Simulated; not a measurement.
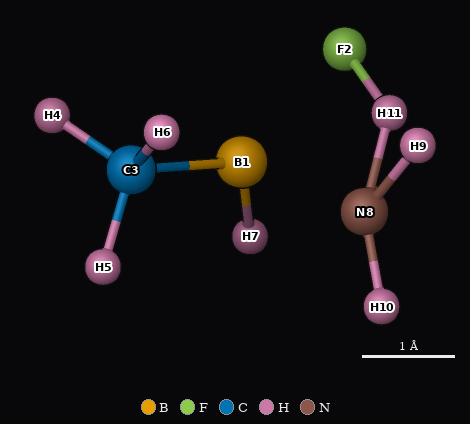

Figure 1. The structure as given in the input (ball-and-stick view, seen at a tilt; atoms are numbered from 1 in the order of the input). Bond lengths as drawn: B–C 1.60 Å, B–H 1.19 Å, C–H 1.11 Å, F–H 1.08 Å and H–N 1.06 to 1.17 Å.

## Geometry relaxation of CH7BFN (part 1 of 2)

System: CH7BFN.
Method: RKS B3LYP-D4/6-31G*.

The input holds or restrains some coordinates. It belongs to a series of runs on one base structure; here: pulled along the bonds that form and break, towards end A. Figures and captions count atoms from 1; the log counts them from 0 in places.

The program's output:
```
The last accepted step is kept in [file] (removed where the run ends without a failure and the disk answers)
Engine: dft, aarch64-unknown-linux-gnu
Functional definition: B3LYP
  parameter a0 = 0.2
  parameter ax = 0.72
  parameter ac = 0.81
  exchange = (1 - a0 - ax)*slater_x + ax*b88_x + a0*exact_x
  correlation = (1 - ac)*vwn_rpa_c + ac*lyp_c
869 factors; integrals over basis functions are off by at most 4.0e-4 eV
mean field evaluation 1: about -6022.3482 eV, gradient 6.5e1 eV
mean field evaluation 2: about -6013.5969 eV, gradient 8.7e1 eV
mean field evaluation 4: about -6030.9088 eV, gradient 4.3e0 eV
mean field evaluation 8: about -6030.9520 eV, gradient 6.9e-2 eV
mean field -6030.95203860 eV, -221.6333994925 hartree, gradient 2.9e-5 eV, S^2 0.000000; 0 other end points of the search recorded, 0 dependent functions left out
the calculation of the forces begins
reference -6030.95222163 eV, -221.6334062187 hartree; 17, 17 occupied and 57, 57 virtual orbitals, 869 factors
relax step   1: F+E_penalty+E_count = -6031.19369875 eV  Δ(F+E_penalty+E_count) = +0.000e0 eV  max|allowed force component| = 5.128e0 eV/Å  E_restraint = 30.31624550 eV  max|allowed force component, restraints' pulls added| = 3.583e1 eV/Å  Δτ_max = 0.0000 Å  (24 SCF iters, accepted)
  distance B 0 - N 7 = 1.8500 Å
  distance H 10 - F 1 = 1.0824 Å
  distance B 0 - F 1 = 1.6700 Å
  distance H 10 - N 7 = 1.1697 Å
these checks for a lower state are left out or cut short: starts, cluster_reference, orbital_swaps, neighbouring_geometries, increment
869 factors; integrals over basis functions are off by at most 7.9e-4 eV
mean field evaluation 16: about -6030.2833 eV, gradient 1.5e1 eV
mean field -6031.32515785 eV, -221.6471113720 hartree, gradient 4.0e-5 eV, S^2 0.000000; 0 other end points of the search recorded, 0 dependent functions left out
[... from here on the field's lines of each further geometry are left out, up to the last ...]
relax step   2: F+E_penalty+E_count = -6031.56305196 eV  Δ(F+E_penalty+E_count) = -3.694e-1 eV  max|allowed force component| = 4.499e0 eV/Å  E_restraint = 15.54104439 eV  max|allowed force component, restraints' pulls added| = 2.415e1 eV/Å  Δτ_max = 0.1947 Å  (30 SCF iters, accepted)
relax step   3: F+E_penalty+E_count = -6032.18352115 eV  Δ(F+E_penalty+E_count) = -6.205e-1 eV  max|allowed force component| = 5.449e0 eV/Å  E_restraint = 5.60575489 eV  max|allowed force component, restraints' pulls added| = 1.405e1 eV/Å  Δτ_max = 0.1949 Å  (30 SCF iters, accepted)
relax step   4: F+E_penalty+E_count = -6033.43180852 eV  Δ(F+E_penalty+E_count) = -1.248e0 eV  max|allowed force component| = 4.463e0 eV/Å  E_restraint = 1.04414772 eV  max|allowed force component, restraints' pulls added| = 5.519e0 eV/Å  Δτ_max = 0.1949 Å  (29 SCF iters, accepted)
relax step   5: F+E_penalty+E_count = -6034.86606005 eV  Δ(F+E_penalty+E_count) = -1.434e0 eV  max|allowed force component| = 4.290e0 eV/Å  E_restraint = 0.09177584 eV  max|allowed force component, restraints' pulls added| = 4.339e0 eV/Å  Δτ_max = 0.1950 Å  (27 SCF iters, accepted)
relax step   6: F+E_penalty+E_count = -6035.68872953 eV  Δ(F+E_penalty+E_count) = -8.227e-1 eV  max|allowed force component| = 2.507e0 eV/Å  E_restraint = 0.01941126 eV  max|allowed force component, restraints' pulls added| = 2.031e0 eV/Å  Δτ_max = 0.1964 Å  (27 SCF iters, accepted)
relax step   7: F+E_penalty+E_count = -6035.89567335 eV  Δ(F+E_penalty+E_count) = -2.069e-1 eV  max|allowed force component| = 1.723e0 eV/Å  E_restraint = 0.02198321 eV  max|allowed force component, restraints' pulls added| = 8.431e-1 eV/Å  Δτ_max = 0.2000 Å  (26 SCF iters, accepted)
relax step   8: F+E_penalty+E_count = -6036.05886076 eV  Δ(F+E_penalty+E_count) = -1.632e-1 eV  max|allowed force component| = 1.213e0 eV/Å  E_restraint = 0.03023227 eV  max|allowed force component, restraints' pulls added| = 9.506e-1 eV/Å  Δτ_max = 0.1946 Å  (26 SCF iters, accepted)
relax step   9: F+E_penalty+E_count = -6036.13016558 eV  Δ(F+E_penalty+E_count) = -7.130e-2 eV  max|allowed force component| = 1.324e0 eV/Å  E_restraint = 0.01958876 eV  max|allowed force component, restraints' pulls added| = 1.108e0 eV/Å  Δτ_max = 0.1947 Å  (26 SCF iters, accepted)
relax step  10: F+E_penalty+E_count = -6036.17104624 eV  Δ(F+E_penalty+E_count) = -4.088e-2 eV  max|allowed force component| = 7.221e-1 eV/Å  E_restraint = 0.01371438 eV  max|allowed force component, restraints' pulls added| = 1.898e-1 eV/Å  Δτ_max = 0.2000 Å  (26 SCF iters, accepted)
relax step  11: F+E_penalty+E_count = -6036.17753899 eV  Δ(F+E_penalty+E_count) = -6.493e-3 eV  max|allowed force component| = 6.820e-1 eV/Å  E_restraint = 0.01449890 eV  max|allowed force component, restraints' pulls added| = 2.777e-1 eV/Å  Δτ_max = 0.1058 Å  (23 SCF iters, accepted)
the calculation of the forces begins
reference -6035.97302461 eV, -221.8179173250 hartree; 17, 17 occupied and 57, 57 virtual orbitals, 869 factors
relax step  12: F+E_penalty+E_count = -6036.18300103 eV  Δ(F+E_penalty+E_count) = -5.462e-3 eV  max|allowed force component| = 7.194e-1 eV/Å  E_restraint = 0.01417410 eV  max|allowed force component, restraints' pulls added| = 7.145e-2 eV/Å  Δτ_max = 0.0731 Å  (23 SCF iters, accepted)
  distance B 0 - N 7 = 2.7431 Å
  distance H 10 - F 1 = 2.1267 Å
  distance B 0 - F 1 = 1.3360 Å
  distance H 10 - N 7 = 1.0356 Å
869 factors; integrals over basis functions are off by at most 8.7e-4 eV
mean field evaluation 96: about -6035.9728 eV, gradient 9.3e-2 eV
```

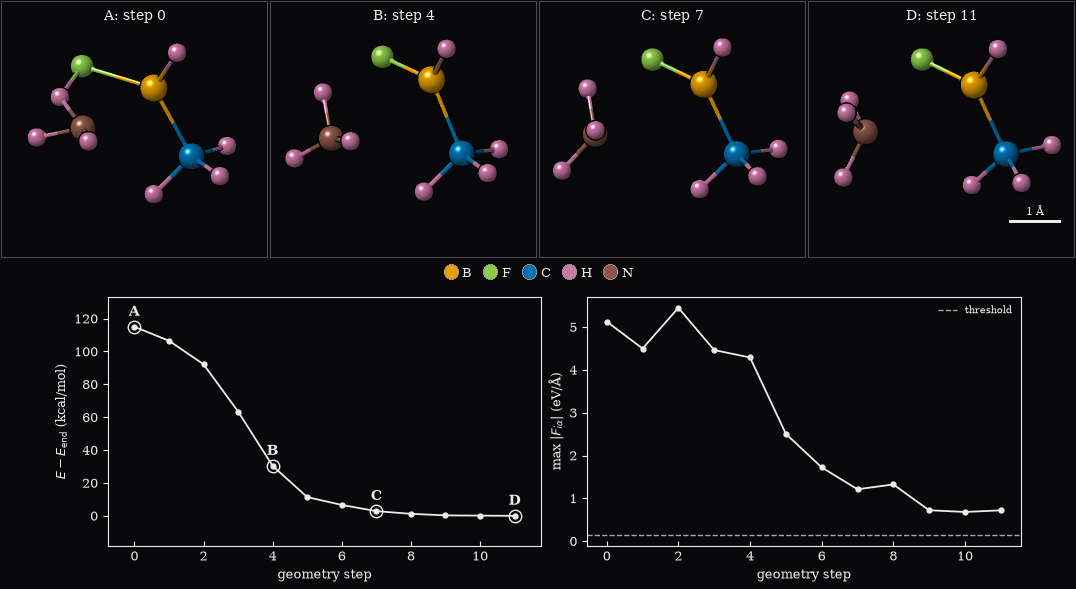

Figure 2. Frames of the restrained relaxation (ball-and-stick view, seen at an oblique angle) above the curves, on which the letters mark them (the first geometry is step 0 here and step 1 in the log).

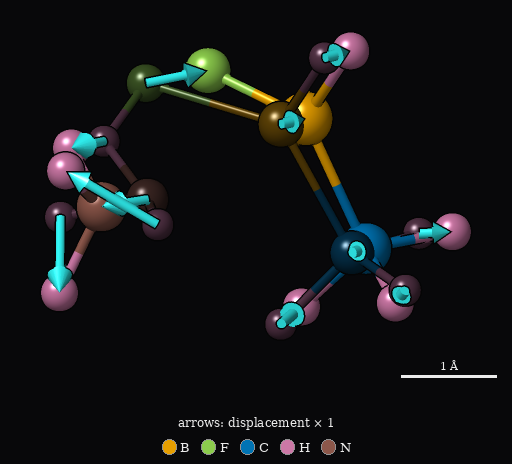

Figure 3. Start (faint) and end (solid) with the displacements as teal arrows, at true length (ball-and-stick view, seen at an oblique angle). The two geometries are laid on each other by the best rigid fit. The atom that moves furthest after the best rigid fit is H10 (1.13 Å). Largest moves by element: H 1.13 Å, F 0.68 Å, N 0.58 Å, B 0.34 Å, C 0.28 Å. Distances before and after: F2–H11 1.082 → 2.127 Å, B1–F2 1.670 → 1.336 Å, N8–H11 1.170 → 1.036 Å, N8–H10 1.060 → 1.016 Å. Bonds break: F2–H11 (1.08 → 2.13 Å). Among the angles that change: H9–N8–H11 52.9° → 106.9°, H10–N8–H11 154.2° → 107.4°, H9–N8–H10 120.0° → 107.1°. After 11 geometry steps the energy has fallen by 115.1 kcal/mol. The largest force component goes from 5.1 to 0.72 eV/Å. (Atoms are counted from 1 in the order of the input.)

```
mean field -6035.97282772 eV, -221.8179100892 hartree, gradient 6.9e-5 eV, S^2 0.000000; 1 other end points of the search recorded, 0 dependent functions left out
the calculation of the forces begins
reference -6035.97302461 eV, -221.8179173250 hartree; 17, 17 occupied and 57, 57 virtual orbitals, 869 factors
Total energy: -6036.18319793 eV, -221.8256410519 hartree
Atom 0 at     0.069789    -0.307788    -0.117021 Å, force     0.094297     0.290259    -0.360452 eV/Å
Atom 1 at    -0.040054    -0.494430     1.201337 Å, force    -0.045666    -0.286508     0.424952 eV/Å
Atom 2 at     1.483676    -0.276787    -0.790525 Å, force     0.005954    -0.003036    -0.006263 eV/Å
Atom 3 at     1.703318    -1.255401    -1.247123 Å, force    -0.019431     0.028078     0.022582 eV/Å
Atom 4 at     1.508121     0.456612    -1.603900 Å, force     0.004352     0.006056    -0.012795 eV/Å
Atom 5 at     2.289840    -0.049509    -0.084070 Å, force     0.005093    -0.021861    -0.003946 eV/Å
Atom 6 at    -0.956380    -0.309287    -0.735069 Å, force    -0.038631    -0.003777    -0.010880 eV/Å
Atom 7 at    -0.032485     2.266079     0.826100 Å, force    -0.014216    -0.719433     0.444645 eV/Å
Atom 8 at     0.785851     2.828959     1.048834 Å, force     0.016205     0.017002    -0.006784 eV/Å
Atom 9 at    -0.835585     2.888859     0.836568 Å, force    -0.071454     0.042801     0.004907 eV/Å
Atom 10 at    -0.154491     1.591093     1.601969 Å, force     0.063497     0.650419    -0.495968 eV/Å
Dipole moment:     0.062686     0.339638     0.176433 e Å
```

Trajectory as extended XYZ (Å, eV, eV/Å), 12 frames, from step=1 to step=12:
```
11
Properties=species:S:1:pos:R:3:forces:R:3 step=1 energy=-6031.19370
B     0.0000    0.0000    0.0000    1.4309   5.1282   0.5321
F     0.0000    0.0000    1.6700    0.2243  -4.9887   0.6714
C     1.3856    0.0000   -0.8000    0.1415  -1.6849   0.9910
H     1.7152   -1.0462   -0.9702    0.3059   0.3720  -0.3790
H     1.2491    0.5080   -1.7774   -0.0779  -0.2585   0.4936
H     2.1552    0.5381   -0.2082   -0.2726  -0.3762  -0.4478
H    -1.0305    0.0000   -0.5950   -0.4319  -0.9402   0.7088
N     0.0829    1.7537    0.5833   -0.0870   2.1200  -2.7534
H     0.4765    1.9752    1.5423    1.5700   3.1184  -1.8560
H    -0.2631    2.5370   -0.0414    0.3455  -0.8527   2.2019
H     0.0507    1.0726    1.5337   -3.1487  -1.6372  -0.1627
11
Properties=species:S:1:pos:R:3:forces:R:3 step=2 energy=-6031.56305
B     0.0054   -0.1274    0.0178    1.1121   3.9224   1.3584
F    -0.0020   -0.1832    1.6041    0.1575  -2.0608  -1.8472
C     1.3851   -0.0200   -0.7900   -0.2162  -0.9984   0.6687
H     1.7243   -1.0474   -0.9778    0.5043   0.0062  -0.3960
H     1.2461    0.5022   -1.7663   -0.1261  -0.4086   0.6343
H     2.1515    0.5320   -0.2117   -0.2927  -0.4438  -0.2578
H    -1.0327   -0.0173   -0.5824   -0.1334  -0.9169   0.7427
N     0.0928    1.9004    0.6223    1.2872  -2.9890   1.0484
H     0.5071    2.0419    1.5431    2.7225   4.4995  -0.5310
H    -0.2698    2.5718   -0.0251   -0.9098   0.8605   1.2889
H     0.0137    1.1854    1.5032   -4.1054  -1.4711  -2.7095
11
Properties=species:S:1:pos:R:3:forces:R:3 step=3 energy=-6032.18352
B     0.0100   -0.2522    0.0459    0.7826   3.3361   1.0693
F     0.0069   -0.3556    1.5137   -0.0106  -1.3799  -2.4967
C     1.3795   -0.0310   -0.7818   -0.4265  -0.8441   0.5327
H     1.7309   -1.0480   -0.9822    0.6509  -0.1431  -0.4291
H     1.2436    0.4966   -1.7583   -0.2295  -0.4715   0.7097
H     2.1473    0.5260   -0.2133   -0.3193  -0.4665  -0.1117
H    -1.0301   -0.0281   -0.5710    0.1751  -1.0700   0.8462
N     0.1146    2.0052    0.6770    1.5306  -3.5526   1.5302
H     0.5518    2.1079    1.5516    3.9051   5.4493   0.5352
H    -0.2840    2.5880   -0.0120   -1.2494   1.0381   0.8328
H    -0.0489    1.3296    1.4676   -4.8091  -1.8957  -3.0185
11
Properties=species:S:1:pos:R:3:forces:R:3 step=4 energy=-6033.43181
B     0.0147   -0.3481    0.0582    0.6563   3.3414  -0.8286
F     0.0256   -0.5188    1.4089   -0.1337  -1.0096  -0.7361
C     1.3724   -0.0490   -0.7738   -0.4113  -0.7901   0.3657
H     1.7463   -1.0536   -0.9914    0.6842  -0.1840  -0.4191
H     1.2365    0.4854   -1.7439   -0.2975  -0.4567   0.6412
H     2.1392    0.5142   -0.2128   -0.3248  -0.4547   0.0156
H    -1.0254   -0.0544   -0.5534    0.2230  -1.1404   0.7962
N     0.1403    2.1032    0.7326    0.8790  -3.2017   1.5759
H     0.6359    2.2140    1.5718    3.2784   4.4634   0.0741
H    -0.3024    2.6098   -0.0011   -0.6537   0.7939   0.9196
H    -0.1617    1.4357    1.4420   -3.9001  -1.3613  -2.4045
```

Cost: the B3LYP-D4/6-31G* relaxation behind this (11 atoms in its input) needed 34 s on one thread of Arm Neoverse V2, with a peak memory of 0.17 GiB. The command was `dft run input.yaml --threads 1 --pin off --max-ram 2048MiB --backend cpu --events-out ev --progress --plain --runs-dir out`. The host was shared with other jobs. The program was a development build.
